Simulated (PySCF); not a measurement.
## Run report: C4H7FS, excited-state calculation

The run: excited-state calculation of C4H7FS. Method and program: TDA OPBE/def2-SVP, vertical, gas phase, core orbitals frozen in the response (PySCF 2.14.0).

The geometry comes from this level: GFN2-xTB. It belongs to a series of runs on one base structure; here: OPBE/def2-SVP; 3 states, TDA.

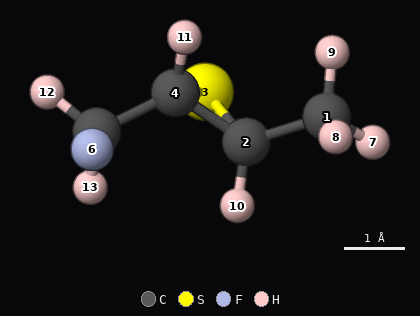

**Figure 1.** The structure (ball-and-stick view, seen at a tilt; atoms are numbered from 1 in the order of the input). Bond lengths as drawn: C–C 1.49 to 1.51 Å, C–F 1.38 Å, C–H 1.09 Å and C–S 1.80 to 1.81 Å.

Results in brief

```tsv
quantity	value
outcome	converged
total energy	−654.206187 hartree
HOMO	−5.44 eV
LUMO	−0.64 eV
dipole moment	0.80 D
mean polarisability	57.01 a.u.
lowest excitation	5.02 eV
hardware	1 CPU thread, shared host
wall time	17 s
peak memory	0.5 GiB
```

Remarks

Settings chosen away from the usual ones: OPBE/def2-SVP; 3 states, TDA.

Input file
```
{"job": {"kind": "uv", "xc": "OPBE", "basis": "def2-SVP", "nstates": 3, "ntriplets": 0, "tda": true}, "charge": 0, "multiplicity": 1}
C     -1.944415     0.010638    -0.096587
C     -0.620359    -0.194804    -0.775173
S      0.126618    -1.845934    -0.700814
C      0.633818    -0.272551     0.016911
C      1.910305     0.321319    -0.519964
F      1.972704     1.657058    -0.198931
H     -2.751499    -0.380066    -0.712482
H     -2.112492     1.075183     0.061180
H     -1.963964    -0.496626     0.865155
H     -0.542798     0.254328    -1.760874
H      0.542480    -0.222214     1.097804
H      2.790991    -0.153767    -0.075621
H      1.954223     0.247920    -1.611292
```

The first line tells a small driver script what to run in PySCF; the rest is the geometry in Å.

Launched with:
```bash
OMP_NUM_THREADS=1 python <driver script> task.json out
```

Output
```
coarse grid: 11400 points
cycle   1  E = -654.0691997063  dE =  5.069e-01  |g| = 5.415e-01  |ddm| = 3.980e+00
cycle   2  E = -653.9824670139  dE =  8.673e-02  |g| = 8.839e-01  |ddm| = 1.525e+00
cycle   3  E = -654.1258417494  dE = -1.434e-01  |g| = 1.142e-01  |ddm| = 1.024e+00
cycle   4  E = -654.1289233849  dE = -3.082e-03  |g| = 3.721e-02  |ddm| = 2.141e-01
cycle   5  E = -654.1292216973  dE = -2.983e-04  |g| = 1.822e-02  |ddm| = 6.320e-02
cycle   6  E = -654.1293033972  dE = -8.170e-05  |g| = 4.310e-03  |ddm| = 2.820e-02
cycle   7  E = -654.1293078429  dE = -4.446e-06  |g| = 1.357e-03  |ddm| = 8.156e-03
final grid: 105792 points
cycle   8  E = -654.2060723124  dE =  2.443e-06  |g| = 2.079e-02  |ddm| = 6.407e-02
cycle   9  E = -654.2056894556  dE =  3.829e-04  |g| = 4.175e-02  |ddm| = 8.747e-02
cycle  10  E = -654.2061808289  dE = -4.914e-04  |g| = 4.624e-03  |ddm| = 6.606e-02
cycle  11  E = -654.2061865312  dE = -5.702e-06  |g| = 7.452e-04  |ddm| = 6.896e-03
cycle  12  E = -654.2061866566  dE = -1.255e-07  |g| = 1.852e-04  |ddm| = 1.165e-03
cycle  13  E = -654.2061866631  dE = -6.526e-09  |g| = 5.535e-05  |ddm| = 2.063e-04
cycle  14  E = -654.2061866637  dE = -5.983e-10  |g| = 1.033e-05  |ddm| = 6.317e-05
```

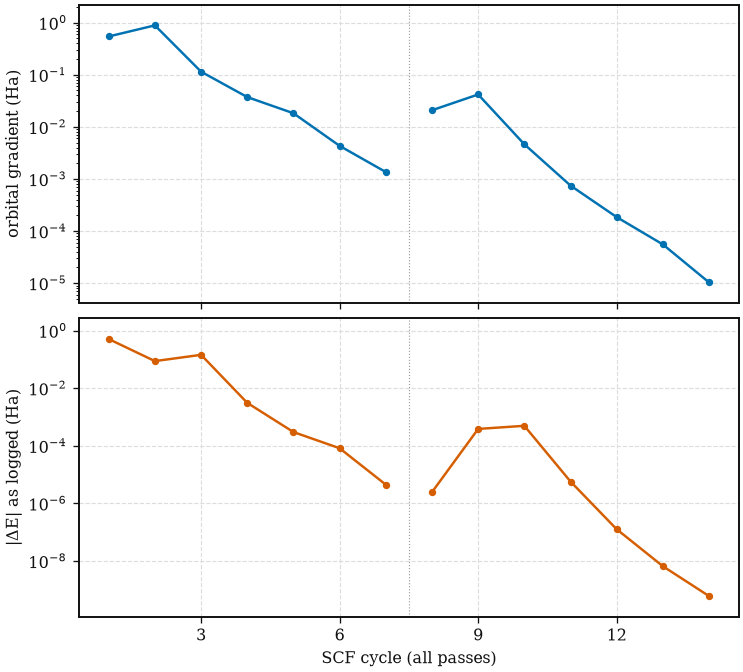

**Figure 2.** Convergence of the self-consistent field: orbital gradient and size of the energy change against the SCF cycle. The dotted line marks the change from a coarse to the final integration grid. The first 7 cycles use a coarse grid, the final grid takes over at cycle 8, and the field converges after 14 cycles in all.

```
converged SCF energy = -654.2061866637

Static polarisability (au): isotropic 57.014, principal 46.419 61.515 63.108

Singlet excitations
state   eV       nm        f      main configurations
  1   5.0183    247.1   0.00023   H->L 1.00
  2   6.7898    182.6   0.00674   H->L+1 0.83, H->L+3 0.08
  3   7.0186    176.7   0.00557   H->L+2 0.81, H->L+3 0.14
```

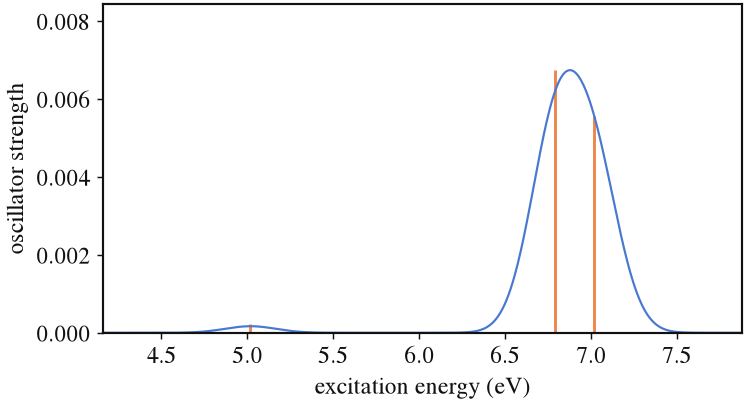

**Figure 3.** Computed excitations as sticks (degenerate states added up, dark ones marked on the axis), with a Gaussian envelope of 0.35 eV full width at half maximum, scaled to the tallest. Of the 3 states the lowest lies at 5.02 eV (f = 0.000); the strongest line is at 6.79 eV, or 183 nm (f = 0.007).

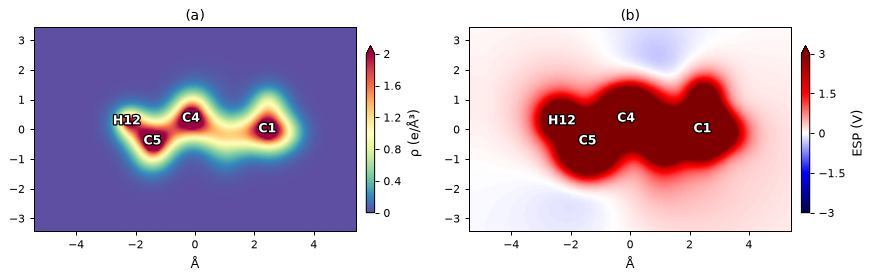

**Figure 4.** (a) total electron density; (b) molecular electrostatic potential on the plane of atoms C4, C5 and H12. The section cuts through C and H sites. C–H (1.09 Å): ρ is about 2 e/Å³ halfway.

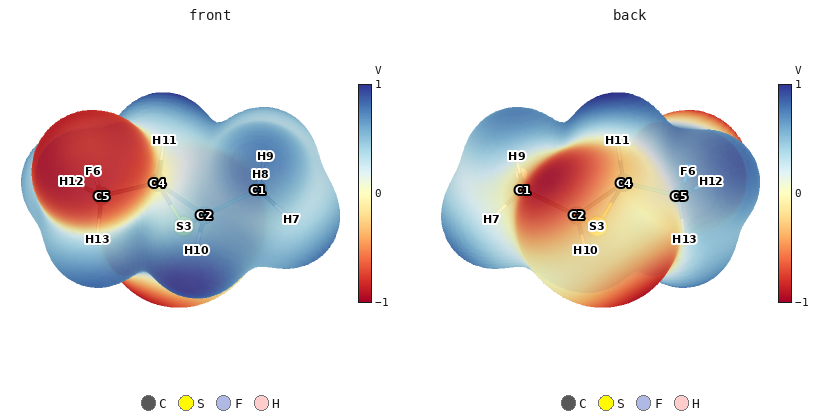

**Figure 5.** The electrostatic potential painted on the density surface at 0.002 e/bohr³, seen face on and from behind; the colour scale runs from red (negative) to blue (positive). A positive charge is drawn to the negative regions and a negative charge to the positive ones. Its dipole moment is 0.80 D.

Hardware: one thread of Intel Xeon at 2.6 GHz. The machine was shared with other jobs.
